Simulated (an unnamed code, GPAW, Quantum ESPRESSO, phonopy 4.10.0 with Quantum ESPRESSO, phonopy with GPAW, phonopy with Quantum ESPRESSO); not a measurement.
# LiBiS3 (Pm-3m): zone-centre modes from displaced atoms

Is this structure of LiBiS3 (Pm-3m) stable at the zone centre, and do the programs agree?

Main program and level: Quantum ESPRESSO 7.5; DFT LDA, scalar-relativistic, plane waves, JTH PAW pseudopotentials (first level).

The structure was built from a prototype and need not be the compound's stable phase.

**1. Starting point**

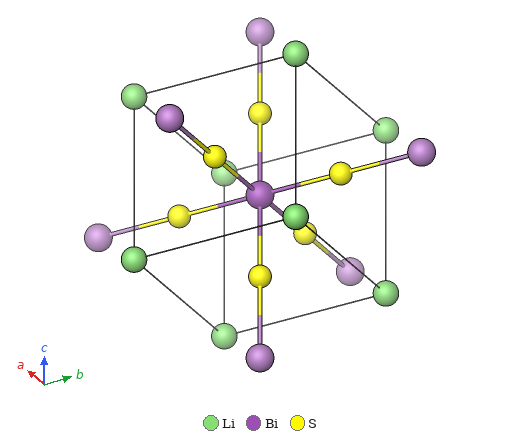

Start, viewed from a free direction; lithium green, bismuth purple, sulfur yellow. Some periodic images of atoms are drawn too.

**2. A first look**

A cheap run with smearing and empty bands tells whether the crystal has a gap, which sets the smearing width and the k meshes later on.

This step: DFT LDA, scalar-relativistic, plane waves, PAW; PAW set soft_1 (unnamed code).

File input.yaml:

```yaml
crystal:
  lattice:
    - [5.096, 0.0, 0.0]
    - [0.0, 5.096, 0.0]
    - [0.0, 0.0, 5.096]
  atoms:
    - { symbol: Li, position: [0.0, 0.0, 0.0] }
    - { symbol: Bi, position: [0.5, 0.5, 0.5] }
    - { symbol: S, position: [0.5, 0.5, 0.0] }
    - { symbol: S, position: [0.5, 0.0, 0.5] }
    - { symbol: S, position: [0.0, 0.5, 0.5] }
kpoints:
  mp_grid: { grid: [4, 4, 4] }
hamiltonian:
  xc: lda
  pseudopotentials: { kind: paw, paw: { folder: soft_1 }, xc_functional: pbe }
scf:
  occupations: { method: gaussian, width: 0.1 }
output:
  forces: true
  stress: true
  eigenvalues: true
```

Started as:

```sh
$ dft run input.yaml --threads 4 --pin off --max-ram 9216MiB --backend cpu --events-out ev --progress --plain --runs-dir out
```

Numbers of over 12 decimals in the logs are rounded to 6 here.

The program printed:

```text
Engine: dft, aarch64-unknown-linux-gnu
Pseudopotentials: kind: paw
Pseudopotential: Li, paw, valence charge 3, recommended cutoff 420 eV (normal), soft_1/Li.paw
Pseudopotential: Bi, paw, valence charge 15, recommended cutoff 420 eV (normal), soft_1/Bi.paw
Pseudopotential: S, paw, valence charge 6, recommended cutoff 420 eV (normal), soft_1/S.paw
Functional definition: SPW92
  exchange = slater_x
  correlation = pw_c
Crystal: 5 atoms, lattice volume = 132.339 Å³
Basis set: ecut = 420 eV, 2553 PW (Γ)
Bands: 23, of which v1, the nominal top of the filled ones, is band 18 counted from 1 (17 counted from 0)
Symmetry: 48 space group operations
Space group: Pm-3m (ITA 221), of the structure as read, at distance tolerance 5.1e-5 Å
k-points: 10 of 64
Non-local potential: Li, projectors of the file, l = 0: 3, l = 1: 2, l = 2: 1
Non-local potential: Bi, projectors of the file, l = 0: 2, l = 1: 2, l = 2: 2, l = 3: 1
[...]
--- Forces (eV/Å), atoms counted from 1 ---
  atom   1  Li    -0.00000000     0.00000000     0.00000000
  atom   2  Bi     0.00000000    -0.00000000     0.00000000
  atom   3  S     -0.00000000     0.00000000    -0.00000000
  atom   4  S      0.00000000    -0.00000000    -0.00000000
  atom   5  S      0.00000000    -0.00000000    -0.00000000
  max |Σ_I F_I| component: 2.68e-29 eV/Å
--- Stress (GPa, compression-positive) ---
        0.401381      -0.000000       0.000000
       -0.000000       0.401381       0.000000
        0.000000       0.000000       0.401381
  P = ⅓ Tr σ = 0.4014 GPa (4.014 kbar)
--- Band table (eV; the first three rows and the last of 10) ---
  k-point 0: bands = [... 14 lower, 3.0689, 3.0689, 3.1448, 3.1448, 3.1448, 6.6321, 9.9006, 9.9006, ... 1 higher]
  k-point 1: bands = [... 14 lower, 2.8296, 2.9306, 2.9789, 3.1334, 3.1334, 7.3300, 9.3080, 10.0242, ... 1 higher]
  k-point 2: bands = [... 14 lower, 2.5644, 2.8268, 3.1571, 3.1571, 4.0492, 6.5642, 8.3558, 9.2114, ... 1 higher]
  k-point 9: bands = [... 14 lower, 2.8098, 4.2173, 4.2173, 4.2173, 5.5228, 5.5228, 5.5228, 6.5426, ... 1 higher]
[key lines of the parts left out:]
SCF converged after 7 iterations
Free energy (F): -14897.405807 eV
Fermi energy:    3.703554 eV
```

Wall time 0.59 s (4 threads of Arm Neoverse V2, shared host); peak memory 0.36 GiB.

Worked out from the results:

* pressure: 0.4014 GPa
* volume per atom: 26.47 Å³
* gap on the k-mesh: 0 eV

No gap opens on this mesh, so smearing is kept; the start stands at 0.40 GPa.

**3. Relaxing the cell, Quantum ESPRESSO LDA**

A level has its own equilibrium cell, which is sought here; levels that aren't relaxed below take the first one's cell. Plane waves with JTH PAW potentials: the basis doesn't move with the atoms and converges with the cutoff.

This step: DFT LDA, scalar-relativistic, plane waves, JTH PAW pseudopotentials (Quantum ESPRESSO 7.5).

File relax.py:

```python
import os
import numpy as np
from ase.io import read, write
from ase.calculators.espresso import Espresso, EspressoProfile
from ase.constraints import FixSymmetry
from ase.optimize import BFGS
from ase.filters import FrechetCellFilter

def calculator(label):
    return Espresso(profile=EspressoProfile(command='mpirun -n 4 pw.x -nk 4', pseudo_dir=os.path.abspath('pseudo')), directory=label,
                    pseudopotentials={'Li': 'Li.upf', 'Bi': 'Bi.upf', 'S': 'S.upf'}, kpts=(8, 8, 8),
                    input_data=dict(ecutwfc=68.0, ecutrho=340.0, occupations='smearing', smearing='fd', degauss=0.00735, conv_thr=1e-10,
                                    mixing_beta=0.7, electron_maxstep=200, tprnfor=True, tstress=True, disk_io='none'))

atoms = read('POSCAR')
atoms.set_constraint(FixSymmetry(atoms, symprec=1e-3))
atoms.calc = calculator('relax')
opt = BFGS(FrechetCellFilter(atoms), trajectory='relax.traj')
if not opt.run(fmax=0.002, steps=80):
    raise RuntimeError('relaxation not converged')
print('cell', atoms.cell.cellpar().round(4), 'volume per atom', round(atoms.get_volume() / len(atoms), 4))
```

File POSCAR:

```
Li Bi S 
 1.0000000000000000
     5.0960000000000001    0.0000000000000000    0.0000000000000000
     0.0000000000000000    5.0960000000000001    0.0000000000000000
     0.0000000000000000    0.0000000000000000    5.0960000000000001
 Li  Bi  S  
   1   1   3
Direct
  0.0000000000000000  0.0000000000000000  0.0000000000000000
  0.5000000000000000  0.5000000000000000  0.5000000000000000
  0.5000000000000000  0.5000000000000000  0.0000000000000000
  0.5000000000000000  0.0000000000000000  0.5000000000000000
  0.0000000000000000  0.5000000000000000  0.5000000000000000
```

Started as:

```sh
$ python relax.py
```

The program printed:

```text
[clock times left out]
Step          Energy          fmax
BFGS:    0   -14827.504089        0.215434
BFGS:    1   -14827.506040        0.200323
BFGS:    2   -14827.519468        0.014097
BFGS:    3   -14827.519567        0.000875
cell [ 5.1441  5.1441  5.1441 90.     90.     90.    ] volume per atom 27.2243
```

Step by step:

| step | energy less that of the first step (eV) | volume (Å³) |
| --- | --- | --- |
| 1 | 0.0000 | 132.34 |
| 2 | -0.0020 | 132.58 |
| 3 | -0.0154 | 135.87 |
| 4 | -0.0155 | 136.12 |

```csv
"conventional cell, symmetrised",before,after,change
a (Å),5.096,5.144,+0.9 %
b (Å),5.096,5.144,+0.9 %
c (Å),5.096,5.144,+0.9 %
volume (Å³/atom),26.47,27.22,+2.9 %
```

Final coordinates:

```xyz
5
Lattice="5.1441 0.0000 0.0000 0.0000 5.1441 0.0000 0.0000 0.0000 5.1441" Properties=species:S:1:pos:R:3 pbc="T T T"
Li    0.0000    0.0000    0.0000
Bi    2.5720    2.5720    2.5720
S     2.5720    2.5720    0.0000
S     2.5720    0.0000    2.5720
S     0.0000    2.5720    2.5720
```

Numbers from this step:

```yaml
volume_per_atom: 27.22 Å³
```

The cutoff is raised for this step, since the stress converges more slowly than the forces and a low one would shrink the cell.

**4. Displaced cells, Quantum ESPRESSO LDA (own cell)**

At the zone centre all cells move alike, so single atoms of the unit cell are moved, by 0.01 Å along the few directions that symmetry leaves unlike.

File forces.py:

```python
import os
import numpy as np
from ase.io import read, write
from ase.calculators.espresso import Espresso, EspressoProfile
from glob import glob

def calculator(label):
    return Espresso(profile=EspressoProfile(command='mpirun -n 4 pw.x -nk 4', pseudo_dir=os.path.abspath('pseudo')), directory=label,
                    pseudopotentials={'Li': 'Li.upf', 'Bi': 'Bi.upf', 'S': 'S.upf'}, kpts=(8, 8, 8),
                    input_data=dict(ecutwfc=50.0, ecutrho=250.0, occupations='smearing', smearing='fd', degauss=0.00735, conv_thr=1e-10,
                                    mixing_beta=0.7, electron_maxstep=200, tprnfor=True, tstress=False, disk_io='none'))

forces = []
for name in sorted(glob('POSCAR-*')):
    atoms = read(name, format='vasp')
    atoms.calc = calculator(name.replace('POSCAR', 'disp'))
    forces.append(atoms.get_forces())
    print(name, 'energy', round(atoms.get_potential_energy(), 6), 'eV  largest force', round(float(abs(forces[-1]).max()), 5), 'eV/A', flush=True)
np.save('forces.npy', np.array(forces))
```

File POSCAR:

```
Li Bi S 
 1.0000000000000000
     5.1440939999999982    0.0000000000000000    0.0000000000000000
     0.0000000000000000    5.1440939999999982    0.0000000000000000
     0.0000000000000000    0.0000000000000000    5.1440939999999982
 Li  Bi  S  
   1   1   3
Direct
  0.0000000000000000  0.0000000000000000  0.0000000000000000
  0.5000000000000000  0.5000000000000000  0.5000000000000000
  0.5000000000000000  0.5000000000000000  0.0000000000000000
  0.5000000000000000  0.0000000000000000  0.5000000000000000
  0.0000000000000000  0.5000000000000000  0.5000000000000000
```

File displace.py:

```python
import phonopy
from phonopy.interface.calculator import read_crystal_structure, write_supercells_with_displacements

cell, info = read_crystal_structure('POSCAR', interface_mode='vasp')
ph = phonopy.Phonopy(cell, supercell_matrix=[1, 1, 1], primitive_matrix='P')
ph.generate_displacements(distance=0.01)
write_supercells_with_displacements('vasp', ph.supercell, ph.supercells_with_displacements)
ph.save('phonopy_disp.yaml')
print(len(ph.supercells_with_displacements), 'displaced supercells of', len(ph.supercell), 'atoms')
```

Started as:

```sh
$ python displace.py
$ python forces.py
```

The program printed:

```text
POSCAR-001 energy -14827.490354 eV  largest force 0.00715 eV/A
POSCAR-002 energy -14827.490098 eV  largest force 0.06218 eV/A
POSCAR-003 energy -14827.49016 eV  largest force 0.05217 eV/A
```

The largest force components lie between 0.0072 and 0.062 eV/Å. The forces are taken at 50 Ry, well under the cutoff of the relaxation, so they carry a larger basis error.

**5. From forces to phonons, Quantum ESPRESSO LDA (own cell)**

Forces over shifts give the constants, symmetry fills in the rest, and the drift of the forces is removed so that the acoustic modes vanish at Γ.

File phonons.py:

```python
import numpy as np
import phonopy

ph = phonopy.load('phonopy_disp.yaml', produce_fc=False, is_nac=False)
f = np.load('forces.npy')
ph.forces = f - f.mean(axis=1, keepdims=True)
ph.produce_force_constants()
ph.symmetrize_force_constants()
ph.run_qpoints([[0, 0, 0]])
print('THz', np.round(ph.qpoints.frequencies[0], 3))
ph.set_irreps([0, 0, 0], degeneracy_tolerance=0.05)
ph.show_irreps()
```

Started as:

```sh
$ python phonons.py
```

The program printed:

```text
THz [-5.62  -5.62  -5.62  -2.851 -2.851 -2.851 -1.696 -1.696 -1.696 -0.
 -0.    -0.     7.936  7.936  7.936]

-------------------------------
  Irreducible representations
-------------------------------
q-point: [0. 0. 0.]
Point group: m-3m
Point group at q-point: m-3m

Original rotation matrices:

     1         2         3         4         5         6
 --------  --------  --------  --------  --------  --------
  1  0  0  -1  0  0   0 -1  0   0  1  0  -1  0  0   1  0  0
  0  1  0   0 -1  0   1  0  0  -1  0  0   0 -1  0   0  1  0
  0  0  1   0  0 -1   0  0  1   0  0 -1   0  0  1   0  0 -1

     7         8         9        10        11        12
 --------  --------  --------  --------  --------  --------
  0  1  0   0 -1  0   1  0  0  -1  0  0   0 -1  0   0  1  0
 -1  0  0   1  0  0   0 -1  0   0  1  0  -1  0  0   1  0  0
  0  0  1   0  0 -1   0  0 -1   0  0  1   0  0 -1   0  0  1

    13        14        15        16        17        18
 --------  --------  --------  --------  --------  --------
 -1  0  0   1  0  0   0  1  0   0 -1  0   0  0  1   0  0 -1
  0  1  0   0 -1  0   1  0  0  -1  0  0   1  0  0  -1  0  0
  0  0 -1   0  0  1   0  0 -1   0  0  1   0  1  0   0 -1  0

    19        20        21        22        23        24
 --------  --------  --------  --------  --------  --------
  0  0  1   0  0 -1   0  0  1   0  0 -1   0  0  1   0  0 -1
  0 -1  0   0  1  0  -1  0  0   1  0  0   0  1  0   0 -1  0
  1  0  0  -1  0  0   0 -1  0   0  1  0  -1  0  0   1  0  0

    25        26        27        28        29        30
 --------  --------  --------  --------  --------  --------
  0  0 -1   0  0  1   0  0 -1   0  0  1   0  0 -1   0  0  1
  1  0  0  -1  0  0   0 -1  0   0  1  0  -1  0  0   1  0  0
  0 -1  0   0  1  0  -1  0  0   1  0  0   0  1  0   0 -1  0

    31        32        33        34        35        36
 --------  --------  --------  --------  --------  --------
  0  0 -1   0  0  1   0  1  0   0 -1  0   1  0  0  -1  0  0
[...]
37        38        39        40        41        42
 --------  --------  --------  --------  --------  --------
[...]
43        44        45        46        47        48
 --------  --------  --------  --------  --------  --------
[...]
Transformation matrix:

 1.000  0.000  0.000
 0.000  1.000  0.000
 0.000  0.000  1.000

Rotation matrices after transformation matrix:

     E         i        C4        S4       C4^2       sgh
 --------  --------  --------  --------  --------  --------
[...]
C4        S4       C4^2       sgh       C2        sgd
 --------  --------  --------  --------  --------  --------
[...]
C4^2       sgh       C2        sgd       C3        S6
 --------  --------  --------  --------  --------  --------
[...]
C2        sgd       C3        S6        C4        S4
 --------  --------  --------  --------  --------  --------
[...]
C3        S6        C2        sgd       C3        S6
 --------  --------  --------  --------  --------  --------
[...]
C4        S4        C3        S6        C4        S4
 --------  --------  --------  --------  --------  --------
[...]
0  1  0   0 -1  0   0  0  1   0  0 -1   0  0  1   0  0 -1
  1  0  0  -1  0  0   1  0  0  -1  0  0   0 -1  0   0  1  0

    C3        S6        C2        sgd       C3        S6
 --------  --------  --------  --------  --------  --------
  0 -1  0   0  1  0  -1  0  0   1  0  0   0 -1  0   0  1  0
  0  0  1   0  0 -1   0  0  1   0  0 -1   0  0 -1   0  0  1
 -1  0  0   1  0  0   0  1  0   0 -1  0   1  0  0  -1  0  0

    C2        sgd       C3        S6        C4        S4
 --------  --------  --------  --------  --------  --------
 -1  0  0   1  0  0   0  1  0   0 -1  0   1  0  0  -1  0  0
  0  0 -1   0  0  1   0  0 -1   0  0  1   0  0 -1   0  0  1
  0 -1  0   0  1  0  -1  0  0   1  0  0   0  1  0   0 -1  0

Character table:

  1 (  -5.620): T1u
    ( 3,   0.0) ( 3, 180.0) ( 1,   0.0) ( 1, 180.0) ( 1, 180.0) ( 1,   0.0)
    ( 1,   0.0) ( 1, 180.0) ( 1, 180.0) ( 1,   0.0) ( 1, 180.0) ( 1,   0.0)
    ( 1, 180.0) ( 1,   0.0) ( 1, 180.0) ( 1,   0.0) ( 0,   0.0) ( 0,   0.0)
    ( 1, 180.0) ( 1,   0.0) ( 0,   0.0) ( 0,   0.0) ( 1,   0.0) ( 1, 180.0)
    ( 0,   0.0) ( 0,   0.0) ( 1, 180.0) ( 1,   0.0) ( 0,   0.0) ( 0,   0.0)
    ( 1,   0.0) ( 1, 180.0) ( 0,   0.0) ( 0,   0.0) ( 1,   0.0) ( 1, 180.0)
    ( 0,   0.0) ( 0,   0.0) ( 1, 180.0) ( 1,   0.0) ( 0,   0.0) ( 0,   0.0)
    ( 1, 180.0) ( 1,   0.0) ( 0,   0.0) ( 0,   0.0) ( 1,   0.0) ( 1, 180.0)

  4 (  -2.851): T2u
    ( 3,   0.0) ( 3, 180.0) ( 1, 180.0) ( 1,   0.0) ( 1, 180.0) ( 1,   0.0)
    ( 1, 180.0) ( 1,   0.0) ( 1, 180.0) ( 1,   0.0) ( 1,   0.0) ( 1, 180.0)
    ( 1, 180.0) ( 1,   0.0) ( 1,   0.0) ( 1, 180.0) ( 0,   0.0) ( 0,   0.0)
    ( 1,   0.0) ( 1, 180.0) ( 0,   0.0) ( 0,   0.0) ( 1, 180.0) ( 1,   0.0)
    ( 0,   0.0) ( 0,   0.0) ( 1,   0.0) ( 1, 180.0) ( 0,   0.0) ( 0,   0.0)
    ( 1, 180.0) ( 1,   0.0) ( 0,   0.0) ( 0,   0.0) ( 1, 180.0) ( 1,   0.0)
    ( 0,   0.0) ( 0,   0.0) ( 1,   0.0) ( 1, 180.0) ( 0,   0.0) ( 0,   0.0)
    ( 1,   0.0) ( 1, 180.0) ( 0,   0.0) ( 0,   0.0) ( 1, 180.0) ( 1,   0.0)

  7 (  -1.696): T1u
[...]
10 (  -0.000): T1u
[...]
13 (   7.936): T1u
    ( 3,   0.0) ( 3, 180.0) ( 1,   0.0) ( 1, 180.0) ( 1, 180.0) ( 1,   0.0)
    ( 1,   0.0) ( 1, 180.0) ( 1, 180.0) ( 1,   0.0) ( 1, 180.0) ( 1,   0.0)
    ( 1, 180.0) ( 1,   0.0) ( 1, 180.0) ( 1,   0.0) ( 0,   0.0) ( 0,   0.0)
    ( 1, 180.0) ( 1,   0.0) ( 0,   0.0) ( 0,   0.0) ( 1,   0.0) ( 1, 180.0)
    ( 0,   0.0) ( 0,   0.0) ( 1, 180.0) ( 1,   0.0) ( 0,   0.0) ( 0,   0.0)
    ( 1,   0.0) ( 1, 180.0) ( 0,   0.0) ( 0,   0.0) ( 1,   0.0) ( 1, 180.0)
    ( 0,   0.0) ( 0,   0.0) ( 1, 180.0) ( 1,   0.0) ( 0,   0.0) ( 0,   0.0)
    ( 1, 180.0) ( 1,   0.0) ( 0,   0.0) ( 0,   0.0) ( 1,   0.0) ( 1, 180.0)
```

Numbers from this step:

```yaml
highest_optical_zone_centre_mode_no_lo_to_term: 264.7 cm⁻¹
lowest_optical_zone_centre_mode: -187.5 cm⁻¹
```

No LO-TO term; unit eigenvectors of the mass-weighted matrix. Modes at Γ, with each element's share of the kinetic energy (negative means imaginary):

```csv
mode,frequency (cm⁻¹),symmetry,Li %,Bi %,S %
1,-187.5,T1u,78,1,21
2,-187.5,T1u,78,1,21
3,-187.5,T1u,78,1,21
4,-95.1,T2u,0,0,100
5,-95.1,T2u,0,0,100
6,-95.1,T2u,0,0,100
7,-56.6,T1u,20,23,58
8,-56.6,T1u,20,23,58
9,-56.6,T1u,20,23,58
10,0.0,T1u,2,67,31
11,0.0,T1u,2,67,31
12,0.0,T1u,2,67,31
13,264.7,T1u,0,10,90
14,264.7,T1u,0,10,90
15,264.7,T1u,0,10,90
```

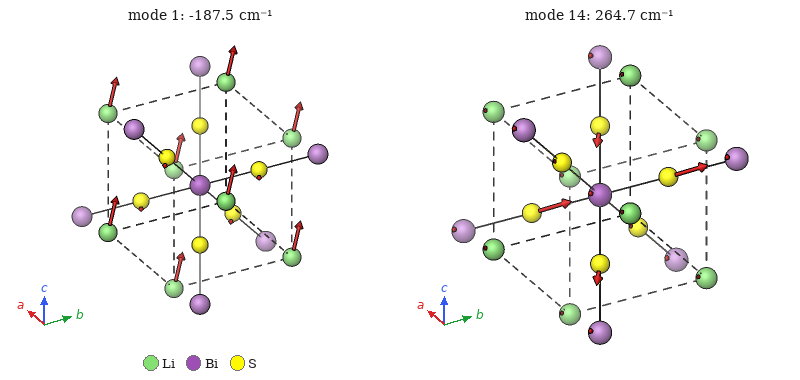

Displacement patterns of modes 1 and 14 at Γ; arrows are exaggerated. Some periodic images of atoms are drawn too.

The lowest optical mode at Γ is imaginary, 187i cm⁻¹.

**6. Forces on displaced atoms, GPAW LDA**

Plane waves don't move with the atoms and converge with the cutoff; the PAW setups add fixed atomic parts.

This step: DFT LDA, scalar-relativistic, plane waves, GPAW PAW setups (GPAW 26.7.0).

File forces.py:

```python
import os
import numpy as np
from ase.io import read, write
from gpaw import GPAW, PW, FermiDirac
from glob import glob
from ase.parallel import parprint, world

def calculator(label):
    return GPAW(mode=PW(650), xc='LDA', kpts={'size': (8, 8, 8), 'gamma': True}, occupations=FermiDirac(0.1),
                convergence={'forces': 1e-4, 'density': 1e-7}, maxiter=200, txt=label + '.txt')

forces = []
for name in sorted(glob('POSCAR-*')):
    atoms = read(name, format='vasp')
    atoms.calc = calculator(name.replace('POSCAR', 'disp'))
    forces.append(atoms.get_forces())
    parprint(name, 'energy', round(atoms.get_potential_energy(), 6), 'eV  largest force', round(float(abs(forces[-1]).max()), 5), 'eV/A', flush=True)
if world.rank == 0:
    np.save('forces.npy', np.array(forces))
```

POSCAR is that of step 4.

displace.py is that of step 4.

Started as:

```sh
$ python displace.py
$ mpirun -n 4 gpaw python forces.py
```

The program printed:

```text
POSCAR-001 energy -20.783269 eV  largest force 0.00714 eV/A
POSCAR-002 energy -20.783024 eV  largest force 0.06008 eV/A
POSCAR-003 energy -20.783073 eV  largest force 0.0509 eV/A
```

Worked out from the results:

| Property | Result |
| --- | --- |
| net force left over, by displaced cell | 0, 0, 0 eV/Å |

The largest force components lie between 0.0071 and 0.060 eV/Å.

(Part 1 of 2 ends here.)

[Host names and launcher messages were left out of these logs when they were recorded.]

[Logs are printed without paths, hosts, clocks, repeated set-up lines and the standing remarks that a program may print on its own settings, such as how far it seeks lower states.]

[Hosts, paths, dates, database ids (printed as entryN), source tags and the programs' standing remarks are cut or masked in the printed files.]
